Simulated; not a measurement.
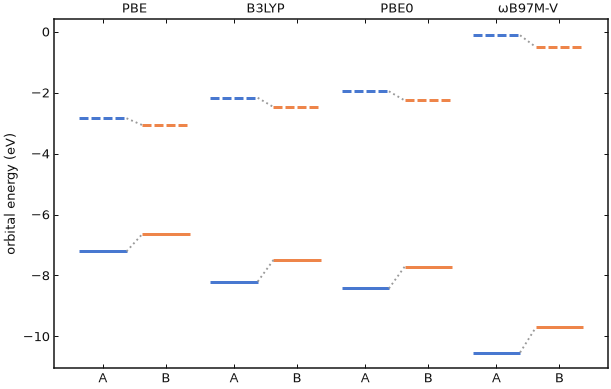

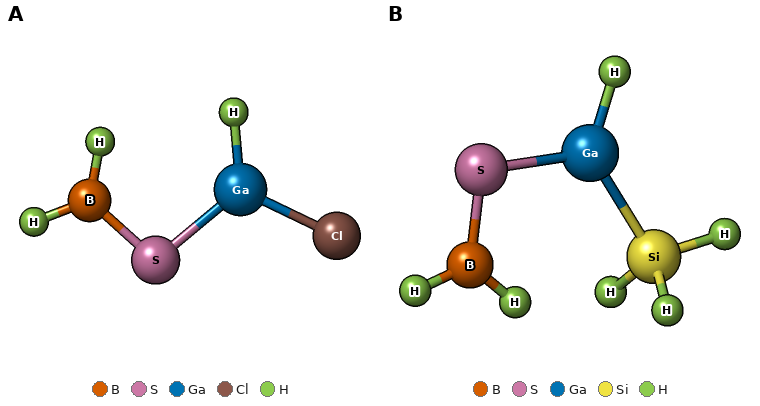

One change: A, GaBH₃SCl (SMILES B[S][GaH][Cl]), becomes B, GaBSiH₆S (SMILES B[S][GaH][SiH3]). Cl on Ga is replaced by SiH₃. HOMO (solid) and LUMO (dashed) computed in def2-TZVPP at PBE0-D4/def2-TZVP geometries, both minima by their frequencies, gas phase.

**What does the change do to HOMO and LUMO?**

PBE: the HOMO rises by 0.57 eV, the LUMO falls by 0.22 eV, and the separation goes from 4.37 to 3.58 eV. B3LYP: the HOMO rises by 0.71 eV, the LUMO falls by 0.30 eV, and the separation goes from 6.03 to 5.02 eV. PBE0: the HOMO rises by 0.71 eV, the LUMO falls by 0.30 eV, and the separation goes from 6.47 to 5.46 eV. ωB97M-V: the HOMO rises by 0.82 eV, the LUMO falls by 0.39 eV, and the separation goes from 10.41 to 9.20 eV.

**Do the functionals agree on the effect?**

They agree on the direction for both levels; the HOMO shift lies between 0.57 and 0.82 eV and the LUMO shift between −0.39 and −0.22 eV, while the separations themselves differ by up to 6.0 eV between functionals.

Known limits of this run: one conformer of each flexible molecule.
